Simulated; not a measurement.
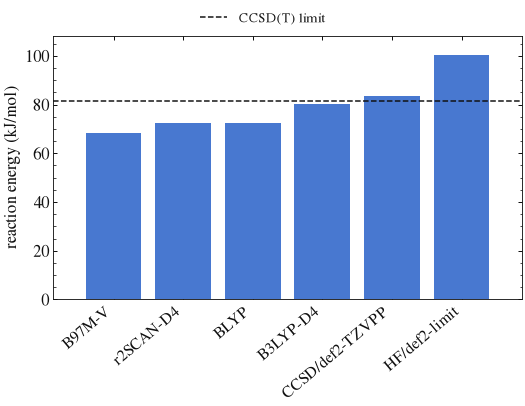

Electronic reaction energy of BSiNH₅F (B[SiH](N)F) + BH₃ (B) → B₂SiH₅F (B[SiH](B)F) + NH₃ (N) (SMILES in brackets) at several levels (functionals in def2-TZVPP unless a basis is named), isolated molecules at PBE0-D4 triple-zeta geometries, minima by their frequencies, no zero-point or thermal terms. The line is frozen-core CCSD(T) at the basis limit (MP2 extrapolated from triple and quadruple zeta, plus CCSD(T) less MP2 in a smaller set). No dispersion term is added to BLYP. The distance of CCSD/def2-TZVPP to the limit includes basis error.

What range do the values span, the line included?

From 68.2 kJ/mol (B97M-V) to 100.3 kJ/mol (HF/def2-limit).

What do zero-point energy and temperature add?

Zero-point change 3.8 kJ/mol; at 298.15 K and 1 bar the CCSD(T) limit plus thermal terms gives an enthalpy of reaction of 86.1 and a free energy of 83.0 kJ/mol (harmonic PBE0-D4 modes, ideal gas).
